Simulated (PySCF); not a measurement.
C2H14OSi4 (SMILES CCO[SiH2][SiH]([SiH3])[SiH3])

```xyz
21

C     3.1165   -0.3335    1.0625
C     2.4395   -0.2922   -0.2987
O     1.0881    0.0433   -0.2152
Si    0.4088    1.4614    0.2017
Si   -1.7641    0.8170   -0.2123
Si   -2.0662   -0.0812   -2.3431
Si   -2.6665   -0.5219    1.4690
H     2.5761   -1.0076    1.7228
H     3.1229    0.6586    1.5070
H     4.1404   -0.6818    0.9577
H     2.9525    0.4278   -0.9482
H     2.4881   -1.2796   -0.7720
H     1.0057    2.5447   -0.6000
H     0.7595    1.8402    1.5830
H    -2.5384    2.0862   -0.1676
H    -3.4783   -0.2429   -2.7081
H    -1.4698    0.7240   -3.4155
H    -1.4662   -1.4140   -2.4629
H    -4.0950   -0.7976    1.2830
H    -2.0127   -1.8329    1.5427
H    -2.5495    0.0538    2.8138
```

Geometry: GFN2-xTB.

Level of theory: PySCF, PBE0/pcSseg-1, SCF density, gas phase, non-relativistic.

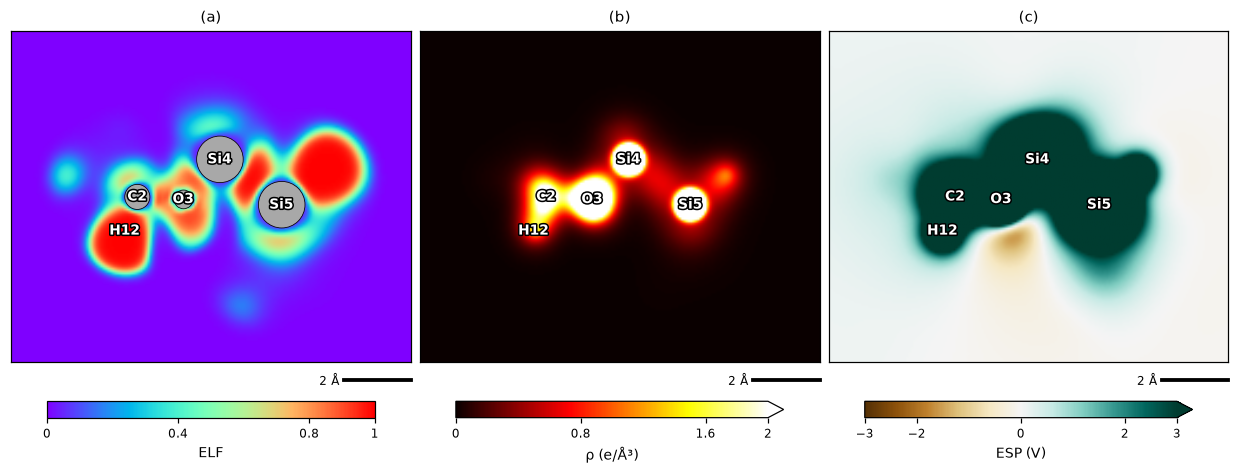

Figure 1. (a) ELF; (b) electron density; (c) molecular electrostatic potential on the plane of atoms O3, Si4 and Si5. Grey discs cover the atomic cores in the ELF map.

Question: Describe what can be read from this map.

Answer:
- The section cuts through C, O, Si and H sites.
- C–O (1.39 Å): ρ at the midpoint is about 2.1 e/Å³, with its minimum of 1.8 e/Å³ about 0.5 Å from C; the ELF peaks at about 0.90 between the atoms; a polar covalent bond.
- Si–O (1.63 Å): ρ is about 1.2 e/Å³ halfway; the ELF peaks at about 0.85 between the atoms: a short, strongly polar bond.
- Si–Si (2.30 Å): the density is about 0.67 e/Å³ at the midpoint; the ELF peaks at about 1 between the atoms, as expected for a covalent bond.
- C–H (1.10 Å): ρ at the midpoint is about 2 e/Å³; the ELF climbs to about 1 towards the hydrogen, as it does in any bond to H; a covalent bond by its length.
- The ELF also peaks beside O3, away from the bonds: lone-pair regions.
- In this plane, outside the dense part of the molecule, the potential is most negative (−1.5 V) near O3.

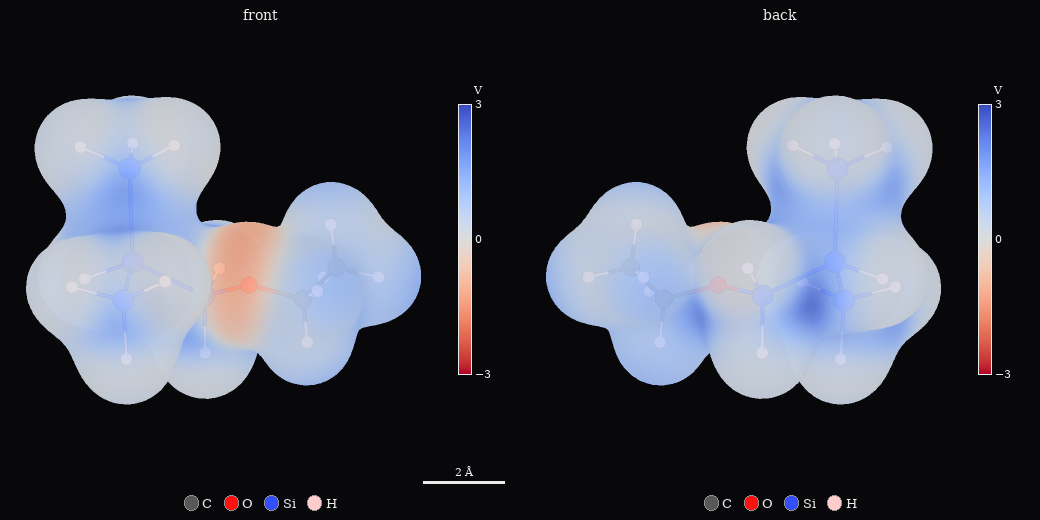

Figure 2. The electrostatic potential painted on the density surface at 0.004 e/bohr³, seen from the front and from behind; red is negative and blue positive.

Question: Which sites attract a positive test charge, and which a negative one?

Answer: A positive charge is drawn to the negative regions and a negative charge to the positive ones. The most negative region (about −1.2 V, or −28 kcal/mol for a unit charge) lies over O3, the most positive (about +2.0 V, or +46 kcal/mol for a unit charge) over Si4. O3 is a likely acceptor of a hydrogen bond.

Question: How polar is the molecule by this calculation?

Answer: Its dipole moment is 1.58 D.

The PBE0/pcSseg-1 NMR shielding run behind this (21 atoms in its input) took 1.7 min (wall time) on one thread of Arm Neoverse N1, with a peak memory of 1.1 GiB. The host was shared with other jobs, which can slow a run.
